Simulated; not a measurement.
**A ladder of methods for BSiH5 (SMILES B[SiH3])**

BSiH5: 7 atoms, total charge 0, spin state singlet. SMILES: `B[SiH3]`. Geometry: relaxed at PBE0-D4/def2-TZVP.

| atom | x (Å) | y (Å) | z (Å) |
| --- | --- | --- | --- |
| B | -0.0432 | -1.1890 | 0.2043 |
| Si | 0.0891 | 0.7853 | -0.1485 |
| H | -1.1260 | -1.6906 | 0.2901 |
| H | 0.9064 | -1.9025 | 0.3354 |
| H | -0.6160 | 1.0934 | -1.4272 |
| H | -0.6236 | 1.5167 | 0.9396 |
| H | 1.4745 | 1.3188 | -0.2395 |

Quantity: the vertical energy of the triplet above the singlet, in eV. The values are calculated.

```json
{"level": "SVWN5/STO-3G", "kind": "LDA", "program": "unnamed code", "value (eV)": "4.64", "less FCI/STO-3G": "-0.31", "CPU time (all runs)": "1.8 s"}
{"level": "PBE/STO-3G", "kind": "GGA", "program": "unnamed code", "value (eV)": "4.58", "less FCI/STO-3G": "-0.37", "CPU time (all runs)": "3.2 s"}
{"level": "BHLYP/STO-3G", "kind": "global hybrid", "program": "unnamed code", "value (eV)": "5.01", "less FCI/STO-3G": "+0.06", "CPU time (all runs)": "3.1 s"}
{"level": "CAM-B3LYP/STO-3G", "kind": "range-separated hybrid", "program": "unnamed code", "value (eV)": "4.89", "less FCI/STO-3G": "-0.06", "CPU time (all runs)": "3.7 s"}
{"level": "HSE06/STO-3G", "kind": "range-separated hybrid", "program": "unnamed code", "value (eV)": "4.74", "less FCI/STO-3G": "-0.21", "CPU time (all runs)": "3.9 s"}
{"level": "wB97X/STO-3G", "kind": "range-separated hybrid", "program": "unnamed code", "value (eV)": "4.95", "less FCI/STO-3G": "0.00", "CPU time (all runs)": "15 s"}
{"level": "MP2/STO-3G", "kind": "perturbation theory", "program": "unnamed code", "value (eV)": "4.99", "less FCI/STO-3G": "+0.04", "CPU time (all runs)": "0.18 s"}
{"level": "CCSDT/STO-3G", "kind": "coupled cluster or CI", "program": "unnamed code", "value (eV)": "4.95", "less FCI/STO-3G": "0.00", "CPU time (all runs)": "0.86 s"}
{"level": "FCI/STO-3G", "kind": "exact in the basis", "program": "unnamed code", "value (eV)": "4.95", "less FCI/STO-3G": "0.00", "CPU time (all runs)": "26 s"}
```

FCI/STO-3G is exact within its basis and frozen core, so for wave-function methods in that basis the difference is their error; functionals converge differently with the basis, so for them it is only a difference. The values span 4.58 to 5.01 eV. All rows use very small basis sets, so even the best lies far from the true value. CPU times are rough (shared hosts): they show what a rung costs within a factor of a few.

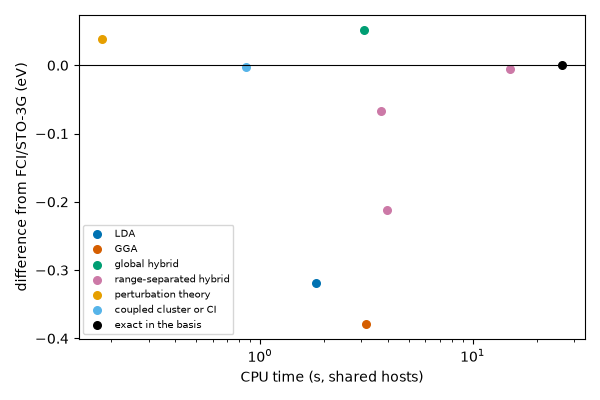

Difference from FCI/STO-3G against processor time, one point a level.
